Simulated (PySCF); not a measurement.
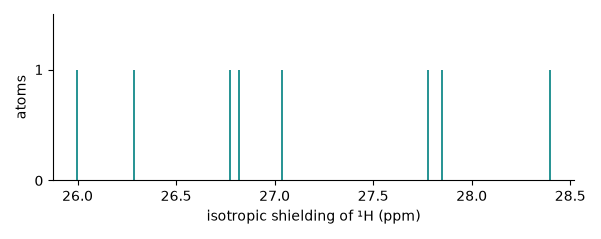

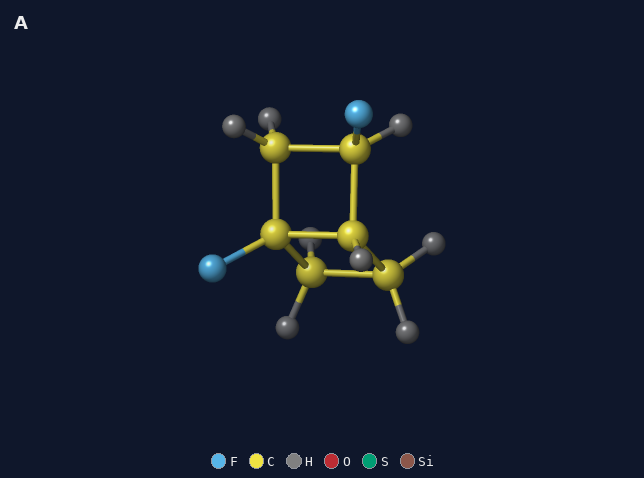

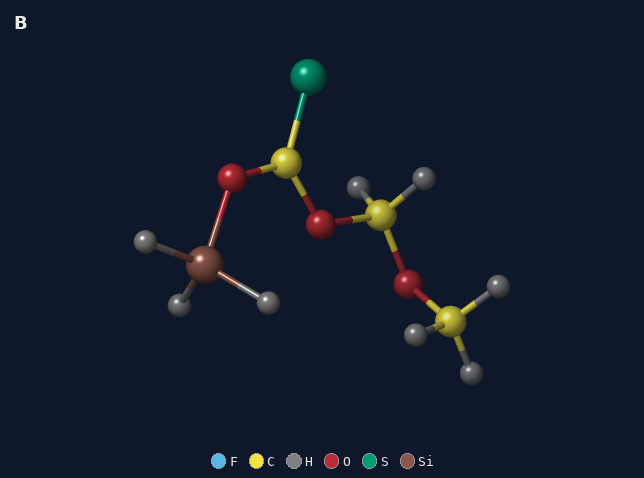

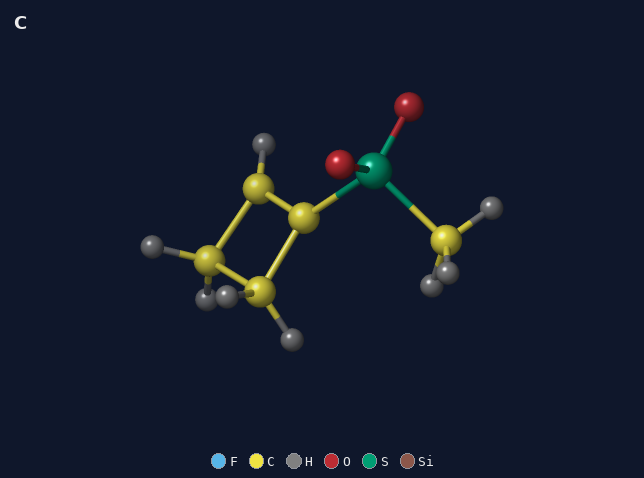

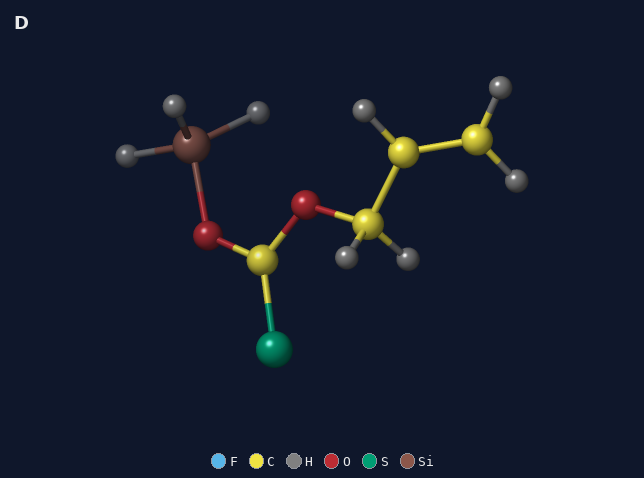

The sticks are computed shieldings of one of the molecules, for one fixed geometry (GFN2-xTB) with near-equal lines merged to their mean. Low shielding means a high chemical shift. Method: GIAO PBE0/pcSseg-1 NMR shielding, non-relativistic, gas phase (PySCF 2.14.0).

Match the spectrum to a structure.

Answer. B, `COCOC(=S)O[SiH3]`. Its 8 H atoms give lines at 26.00, 26.29, 26.78, 26.82, 27.04, 27.78, 27.85, 28.40 ppm.

The geometry is semi-empirical. Around Si such bond lengths and angles can be off by a tenth of an ångström or more and by several degrees, and values that hang on the shape move with them.

Cost: 4 timed runs behind this (PBE0/pcSseg-1 NMR shielding; inputs of 16 atoms) took 18 to 25 s of wall time each, on one thread of various Arm Neoverse and Intel Xeon processors. The hosts were shared with other jobs.
